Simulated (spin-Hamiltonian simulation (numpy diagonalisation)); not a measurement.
# Muon spin polarisation beside ¹⁹F nuclei

Without an applied field, a muon's spin precesses in the fields of nearby nuclear moments. The curve is computed for a muon at rest with two ¹⁹F nuclei on opposite sides, both 1.22 Å away, averaged over a powder.

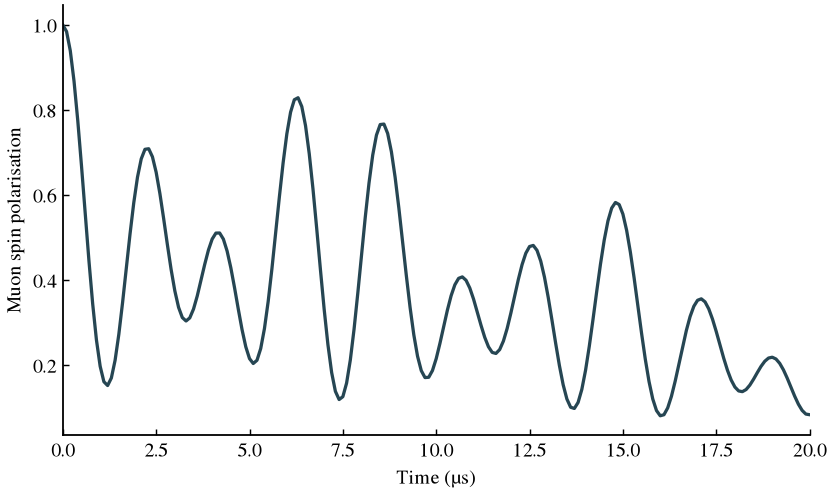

The polarisation first falls to 0.15 at 1.2 µs. The beat pattern contains several frequencies, the strongest near 0.47 and 0.34 MHz. They scale with the dipolar frequency (μ₀/4π) h γ_μ γ_n / r³, 0.198 MHz for the ¹⁹F nuclei, and so with 1/r³: with all distances 1 % longer the oscillation would be about 3 % slower. For this arrangement of nuclei a share of 0.49 doesn't oscillate. The whole curve is multiplied by a slow Gaussian damping (0.07 µs⁻¹) that stands for all other nuclei, so it tends to zero at long times.
